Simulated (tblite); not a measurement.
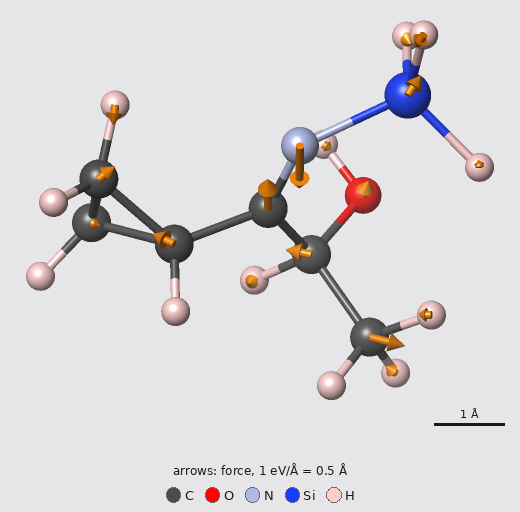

Starting geometry of C$_{6}$H$_{13}$NOSi with the computed forces as orange arrows. A ball-and-stick model, seen at a tilt.

The calculation used tblite, GFN2-xTB geometry optimisation, gas phase. 

> What follows when this structure is relaxed?

It isn't relaxed: the largest force vector, on the N atom, is 2.02 eV/Å. The final displacements have little in common with the starting forces (cosine between the two patterns 0.12). The energy falls by 0.476 eV in 226 geometry steps. The largest moves after the best rigid fit, 1.71 Å, are those of H atoms. By element the largest moves are H 1.71 Å, C 0.86 Å, N 0.73 Å, O 0.63 Å, Si 0.59 Å. Some distances before and after: H–Si 1.496 → 1.467 Å, C–N 1.283 → 1.255 Å, C–C 1.497 → 1.475 Å, C–C 1.547 → 1.527 Å. Among the angles between lasting bonds that change: N–Si–H 109.8° → 119.9°, C–N–Si 124.5° → 134.4°, N–Si–H 108.3° → 100.3°. Among other motions, torsion angles change about C–C by about 80°, N–Si by about 20°. The run took 3.5 s on 1 thread of Arm Neoverse N1, with other jobs on the host.
